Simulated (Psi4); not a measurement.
**WCl6 (SMILES Cl[W](Cl)(Cl)(Cl)(Cl)Cl): SVWN5/def2-SVP (core potential)**

What is the vertical ionisation energy of WCl6 at SVWN5/def2-SVP (core potential)? 

The results are computed with Psi4 1.11.

2 further runs of the same task are left out: 2 that didn't finish.

### 1 The system as given

WCl6 has 7 atoms, charge 0, and is taken as a singlet. As SMILES, `Cl[W](Cl)(Cl)(Cl)(Cl)Cl`. The shape is that of a PBE0-D4/def2-TZVP optimisation.

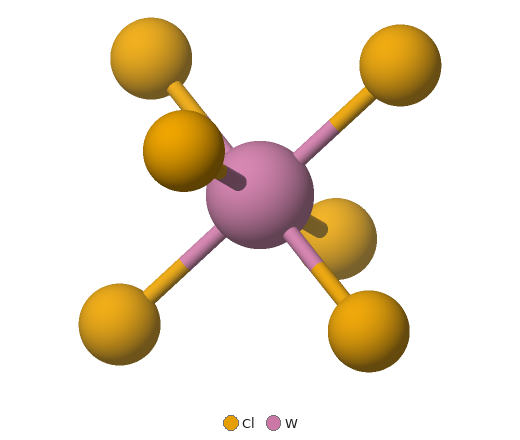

Viewed from a chosen angle; chlorine amber, tungsten pink.

### 2 Energy and forces at SVWN5/def2-SVP (core potential)

calc.in

```
memory 2.2 GB

molecule m {
  0 1
  Cl    -1.314490    -1.469940     1.159000
  W      0.000000     0.000000     0.000000
  Cl     1.112910     0.525000     1.928130
  Cl    -1.112940    -0.525000    -1.928110
  Cl     1.314510     1.469920    -1.159020
  Cl    -1.505070     1.672020     0.413510
  Cl     1.505090    -1.672000    -0.413520
  symmetry c1
  no_reorient
  no_com
}

set {
  basis                def2-SVP
  puream               true
  e_convergence        1e-09
  d_convergence        1e-08
  scf_type             pk
  dft_radial_points    99
  dft_spherical_points 590
}

e_tot = gradient('scf', dft_functional={"name": "SVWN5", "x_functionals": {"LDA_X": {}}, "c_functionals": {"LDA_C_VWN": {}}})
print_variables()
```

Launch:

```console
$ psi4 -i calc.in -o calc.out -n 1
```

calc.out:

```text
Psi4 1.11 release

gradient() will perform analytic gradient computation.

   => Loading Basis Set <=

    Name: DEF2-SVP
    Role: ORBITAL
    Keyword: BASIS

    !!!  WARNING: ECP capability is in beta. Please check occupations closely.  !!!

         ---------------------------------------------------------
                                   SCF
                              RKS Reference
                        1 Threads,   2098 MiB Core
         ---------------------------------------------------------

  ==> Geometry <==

    Molecular point group: c1
    Full point group: C1

    Geometry (in Angstrom), charge = 0, multiplicity = 1:

       Center              X                  Y                   Z               Mass
    ------------   -----------------  -----------------  -----------------  -----------------
         CL          -1.314490000000    -1.469940000000     1.159000000000    34.968852682000
         W            0.000000000000     0.000000000000     0.000000000000   183.950930920000
         CL           1.112910000000     0.525000000000     1.928130000000    34.968852682000
         CL          -1.112940000000    -0.525000000000    -1.928110000000    34.968852682000
         CL           1.314510000000     1.469920000000    -1.159020000000    34.968852682000
         CL          -1.505070000000     1.672020000000     0.413510000000    34.968852682000
         CL           1.505090000000    -1.672000000000    -0.413520000000    34.968852682000

  Running in c1 symmetry.

  Rotational constants: A =      0.02304  B =      0.02304  C =      0.02304 [cm^-1]
  Rotational constants: A =    690.59000  B =    690.58884  C =    690.57781 [MHz]
  Nuclear repulsion =  997.990864722118772

  Charge       = 0
  Multiplicity = 1
  Electrons    = 116
  Nalpha       = 58
  Nbeta        = 58

  ==> Algorithm <==

  SCF Algorithm Type is PK.
  DIIS enabled.
  MOM disabled.
  Fractional occupation disabled.
  Guess Type is SAD.
  Energy threshold   = 1.00e-09
  Density threshold  = 1.00e-08
  Integral threshold = 1.00e-12

  ==> Primary Basis <==

  Basis Set: DEF2-SVP
    Blend: DEF2-SVP
    Number of shells: 60
    Number of basis functions: 140
    Number of Cartesian functions: 151
    Spherical Harmonics?: true
    Max angular momentum: 3

  Core potential: DEF2-SVP
    Number of shells: 4
    Number of ECP primitives: 10
    Number of ECP core electrons: 60
    Max angular momentum: 3

  ==> DFT Potential <==

   => LibXC <=

    Version 7.1.2

   => Composite Functional: SVWN5 <=

    Slater exchange
    Vosko, Wilk & Nusair (VWN5)

    Deriv               =              1
    GGA                 =          FALSE
    Meta                =          FALSE

    Exchange Hybrid     =          FALSE
    MP2 Hybrid          =          FALSE

   => Exchange Functionals <=

    1.0000         XC_LDA_X

   => Correlation Functionals <=

    1.0000     XC_LDA_C_VWN

   => LibXC Density Thresholds  <==

    XC_LDA_C_VWN:  1.00E-15
    XC_LDA_X:  1.00E-15

   => Molecular Quadrature <=

    Radial Scheme          =       TREUTLER
    Pruning Scheme         =           NONE
    Nuclear Scheme         =       TREUTLER

    Blocking Scheme        =         OCTREE
    BS radius alpha        =              1
    Pruning alpha          =              1
    Radial Points          =             99
    Spherical Points       =            590
    Total Points           =         385372
    Total Blocks           =           2910
    Max Points             =            256
    Max Functions          =            121
    Weights Tolerance      =       1.00E-15

  ==> Integral Setup <==

  Using in-core PK algorithm.
   Calculation information:
      Number of atoms:                   7
      Number of AO shells:              60
      Number of primitives:            127
      Number of atomic orbitals:       151
      Number of basis functions:       140

      Integral cutoff                 1.00e-12
      Number of threads:                 1

  Performing in-core PK
  Using 97426770 doubles for integral storage.
  We computed 1157177 shell quartets total.
  Whereas there are 1675365 unique shell quartets.

  ==> DiskJK: Disk-Based J/K Matrices <==

    J tasked:                  Yes
    K tasked:                   No
    wK tasked:                  No
    Memory [MiB]:             1416
    Schwarz Cutoff:          1E-12

  Cached 50.0% of DFT collocation blocks in 0.122 [GiB].

  Minimum eigenvalue in the overlap matrix is 5.4709259527E-03.
  Reciprocal condition number of the overlap matrix is 1.3048861085E-03.
    Using symmetric orthogonalization.

  ==> Pre-Iterations <==

  SCF Guess: Superposition of Atomic Densities via on-the-fly atomic UHF (no occupation information).

   -------------------------
    Irrep   Nso     Nmo
   -------------------------
     A        140     140
   -------------------------
    Total     140     140
   -------------------------

  ==> Iterations <==

                        Total Energy        Delta E     RMS |[F,P]|

   @RKS iter SAD: -2818.48386523811405   -2.81848e+03   0.00000e+00
   @RKS iter   1: -2818.11983628655889    3.64029e-01   7.33733e-03 DIIS/ADIIS
   @RKS iter   2: -2809.16583447127869    8.95400e+00   2.77162e-02 DIIS/ADIIS
   @RKS iter   3: -2818.54864251336267   -9.38281e+00   4.32173e-03 DIIS/ADIIS
   @RKS iter   4: -2818.70877030142947   -1.60128e-01   7.88767e-04 DIIS/ADIIS
   @RKS iter   5: -2818.71030308156833   -1.53278e-03   6.41667e-04 DIIS/ADIIS
   @RKS iter   6: -2818.71561559765587   -5.31252e-03   1.66608e-04 DIIS/ADIIS
   @RKS iter   7: -2818.71590178003908   -2.86182e-04   1.39865e-05 DIIS
   @RKS iter   8: -2818.71590181365809   -3.36190e-08   1.27969e-05 DIIS
   @RKS iter   9: -2818.71590429901107   -2.48535e-06   1.03464e-06 DIIS
   @RKS iter  10: -2818.71590431287041   -1.38593e-08   3.93210e-07 DIIS
   @RKS iter  11: -2818.71590431403229   -1.16188e-09   2.34664e-07 DIIS
   @RKS iter  12: -2818.71590431479854   -7.66249e-10   2.36626e-08 DIIS
   @RKS iter  13: -2818.71590431480536   -6.82121e-12   2.34459e-09 DIIS
  Energy and wave function converged.

  ==> Post-Iterations <==

   Electrons on quadrature grid:
      Ntotal   =  116.0000017005 ; deviation = 1.700e-06

    Orbital Energies [Eh]
    ---------------------

    Doubly Occupied:

       1A   -100.308661     2A   -100.308644     3A   -100.308643
       4A   -100.308552     5A   -100.308551     6A   -100.308550
       7A     -9.171761     8A     -9.171751     9A     -9.171750
      10A     -9.171683    11A     -9.171682    12A     -9.171681
      13A     -7.033208    14A     -7.033208    15A     -7.033171
      16A     -7.033170    17A     -7.033170    18A     -7.033143
      19A     -7.029641    20A     -7.029639    21A     -7.029637
      22A     -7.029636    23A     -7.029635    24A     -7.029633
      25A     -7.029633    26A     -7.029632    27A     -7.029630
      28A     -7.029610    29A     -7.029608    30A     -7.029607
      31A     -2.985378    32A     -1.673570    33A     -1.673570
      34A     -1.673569    35A     -0.800027    36A     -0.771760
      37A     -0.771759    38A     -0.761689    39A     -0.761688
      40A     -0.761687    41A     -0.434383    42A     -0.428092
      43A     -0.428091    44A     -0.408075    45A     -0.408074
      46A     -0.408073    47A     -0.365867    48A     -0.365867
      49A     -0.365866    50A     -0.316613    51A     -0.316612
      52A     -0.316611    53A     -0.314960    54A     -0.314960
      55A     -0.314959    56A     -0.290150    57A     -0.290150
      58A     -0.290150

    Virtual:

      59A     -0.209453    60A     -0.209453    61A     -0.209453
      62A     -0.074403    63A     -0.074402    64A      0.014417
      65A      0.054778    66A      0.054779    67A      0.054779
      68A      0.092163    69A      0.234787    70A      0.234787
      71A      0.240870    72A      0.240872    73A      0.240872
      74A      0.375466    75A      0.375466    76A      0.375467
      77A      0.483028    78A      0.483029    79A      0.483029
      80A      0.507844    81A      0.507847    82A      0.507848
      83A      0.551440    84A      0.551440    85A      0.619722
      86A      0.636639    87A      0.637323    88A      0.637323
      89A      0.637323    90A      0.648343    91A      0.648343
      92A      0.648344    93A      0.661075    94A      0.661076
      95A      0.661077    96A      0.678427    97A      0.678427
      98A      0.678428    99A      0.679412   100A      0.679413
     101A      0.682924   102A      0.709013   103A      0.709013
     104A      0.710427   105A      0.710427   106A      0.710428
     107A      0.732293   108A      0.732293   109A      0.732294
     110A      0.748835   111A      0.818263   112A      0.818266
     113A      0.818267   114A      0.863052   115A      0.940068
     116A      0.940069   117A      0.944296   118A      0.944298
     119A      0.944298   120A      1.038280   121A      1.038281
     122A      1.038288   123A      1.084035   124A      1.084036
     125A      1.084037   126A      1.133417   127A      1.133417
     128A      1.133420   129A      1.165487   130A      1.165500
     131A      1.165503   132A      1.176818   133A      1.363731
     134A      1.363733   135A      1.680354   136A      1.680363
     137A      1.680365   138A      1.732435   139A     68.205187
     140A    576.221500

    Final Occupation by Irrep:
              A
    DOCC [    58 ]
    NA   [    58 ]
    NB   [    58 ]

  @RKS Final Energy: -2818.71590431480536

   => Energetics <=

    Nuclear Repulsion Energy =            997.9908647221187721
    One-Electron Energy =               -5914.5194814037240576
    Two-Electron Energy =                2265.8160830525880556
    DFT Exchange-Correlation Energy =    -168.0033706857885250
    Empirical Dispersion Energy =           0.0000000000000000
    VV10 Nonlocal Energy =                  0.0000000000000000
    Total Energy =                      -2818.7159043148053570

Computation Completed

Properties will be evaluated at   0.000000,   0.000000,   0.000000 [a0]

Properties computed using the SCF density matrix

 Multipole Moments:

 ------------------------------------------------------------------------------------
     Multipole            Electronic (a.u.)      Nuclear  (a.u.)        Total (a.u.)
 ------------------------------------------------------------------------------------

 L = 1.  Multiply by 2.5417464519 to convert [e a0] to [Debye]
 Dipole X            :         -0.0003365            0.0003213           -0.0000152
 Dipole Y            :         -0.0000106            0.0000000           -0.0000106
 Dipole Z            :          0.0003298           -0.0003213            0.0000085
 Magnitude           :                                                    0.0000204

 ------------------------------------------------------------------------------------

	total time  =         13 seconds =       0.22 minutes

         ------------------------------------------------------------
                                   SCF GRAD
         ------------------------------------------------------------

  ==> Geometry <==

    Molecular point group: c1
    Full point group: C1

    Geometry (in Angstrom), charge = 0, multiplicity = 1:

       Center              X                  Y                   Z               Mass
    ------------   -----------------  -----------------  -----------------  -----------------
         CL          -1.314490000000    -1.469940000000     1.159000000000    34.968852682000
         W            0.000000000000     0.000000000000     0.000000000000   183.950930920000
         CL           1.112910000000     0.525000000000     1.928130000000    34.968852682000
         CL          -1.112940000000    -0.525000000000    -1.928110000000    34.968852682000
         CL           1.314510000000     1.469920000000    -1.159020000000    34.968852682000
         CL          -1.505070000000     1.672020000000     0.413510000000    34.968852682000
         CL           1.505090000000    -1.672000000000    -0.413520000000    34.968852682000

  Nuclear repulsion =  997.990864722118772

  ==> Basis Set <==

  Basis Set: DEF2-SVP
    Blend: DEF2-SVP
    Number of shells: 60
    Number of basis functions: 140
    Number of Cartesian functions: 151
    Spherical Harmonics?: true
    Max angular momentum: 3

  Core potential: DEF2-SVP
    Number of shells: 4
    Number of ECP primitives: 10
    Number of ECP core electrons: 60
    Max angular momentum: 3

  ==> DirectJKGrad: Integral-Direct SCF Gradients <==

    Gradient:                    1
    J tasked:                  Yes
    K tasked:                   No
    wK tasked:                  No
    Integrals threads:           1
    Schwarz Cutoff:          1E-12

  ==> DFT Potential <==

   => LibXC <=

    Version 7.1.2

   => Composite Functional: SVWN5 <=

    Slater exchange
    Vosko, Wilk & Nusair (VWN5)

    Deriv               =              1
    GGA                 =          FALSE
    Meta                =          FALSE

    Exchange Hybrid     =          FALSE
    MP2 Hybrid          =          FALSE

   => Exchange Functionals <=

    1.0000         XC_LDA_X

   => Correlation Functionals <=

    1.0000     XC_LDA_C_VWN

   => LibXC Density Thresholds  <==

    XC_LDA_C_VWN:  1.00E-15
    XC_LDA_X:  1.00E-15

   => Molecular Quadrature <=

    Radial Scheme          =       TREUTLER
    Pruning Scheme         =           NONE
    Nuclear Scheme         =       TREUTLER

    Blocking Scheme        =         OCTREE
    BS radius alpha        =              1
    Pruning alpha          =              1
    Radial Points          =             99
    Spherical Points       =            590
    Total Points           =         385372
    Total Blocks           =           2910
    Max Points             =            256
    Max Functions          =            121
    Weights Tolerance      =       1.00E-15

  -Total Gradient:
     Atom            X                  Y                   Z
    ------   -----------------  -----------------  -----------------
       1        0.001540807283     0.001717320208    -0.001386649746
       2       -0.000001697168    -0.000001262537     0.000000727255
       3       -0.001291761179    -0.000632442862    -0.002284180638
       4        0.001291579505     0.000632442454     0.002285341067
       5       -0.001539074416    -0.001716260711     0.001384952538
       6        0.001749988599    -0.001978538639    -0.000495819472
       7       -0.001749830142     0.001978760592     0.000495631231

	total time  =         13 seconds =       0.22 minutes

  Variable Map:
  ----------------------------------------------------------------------------
  "CURRENT ENERGY"              =>   -2818.715904314805
  "CURRENT REFERENCE ENERGY"    =>   -2818.715904314805
  "DD SOLVATION ENERGY"         =>       0.000000000000
  "DFT FUNCTIONAL TOTAL ENERGY" =>   -2818.715904314805
  "DFT TOTAL ENERGY"            =>   -2818.715904314805
  "DFT VV10 ENERGY"             =>       0.000000000000
  "DFT XC ENERGY"               =>    -168.003370685789
  "GRID ELECTRONS ALPHA"        =>      58.000000850231
  "GRID ELECTRONS BETA"         =>      58.000000850231
  "GRID ELECTRONS TOTAL"        =>     116.000001700461
  "NUCLEAR REPULSION ENERGY"    =>     997.990864722119
  "ONE-ELECTRON ENERGY"         =>   -5914.519481403724
  "PCM POLARIZATION ENERGY"     =>       0.000000000000
  "PE ENERGY"                   =>       0.000000000000
  "SCF ITERATION ENERGY"        =>   -2818.715904314805
  "SCF ITERATIONS"              =>      13.000000000000
  "SCF TOTAL ENERGY"            =>   -2818.715904314805
  "TWO-ELECTRON ENERGY"         =>    2265.816083052588
  "XC GRID RADIAL POINTS"       =>      99.000000000000
  "XC GRID SPHERICAL POINTS"    =>     590.000000000000
  "XC GRID TOTAL POINTS"        =>  385372.000000000000

  Array Variable Map:
  ----------------------------------------------------------------------------
  "CURRENT DIPOLE"              =>      -0.000015226616 ... 0.000008507205 1 by 3
  "CURRENT GRADIENT"            =>       0.001540807283 ... 0.000495631231 7 by 3
  "DFT TOTAL GRADIENT"          =>       0.001540807283 ... 0.000495631231 7 by 3
  "SCF DIPOLE"                  =>      -0.000015226616 ... 0.000008507205 1 by 3
  "SCF TOTAL ENERGIES"          =>   -2818.483865238114 ... -2818.715904314805 1 by 14
  "SCF TOTAL GRADIENT"          =>       0.001540807283 ... 0.000495631231 7 by 3

    Psi4 run time: 0:00:26.24
```

Wall time 27 s (1 thread of Intel Xeon 6975P-C (Granite Rapids), shared host); peak memory 1.1 GiB.

(Continued in part 2 of 2.)
